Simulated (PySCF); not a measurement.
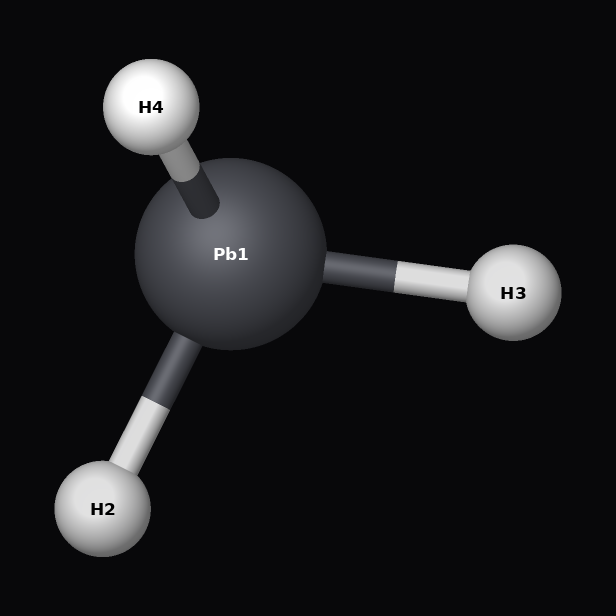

Numbered structure. The species is neutral and a spin doublet. Computed geometry: PBE0/def2-TZVP with core potentials optimisation.

Give the bond lengths.

```csv
bond,length (Å)
Pb1–H2,1.779
Pb1–H3,1.779
Pb1–H4,1.779
```

Run time: the calculation behind this (4 atoms in its input) took 28 s of wall time on 4 threads (processor not recorded).
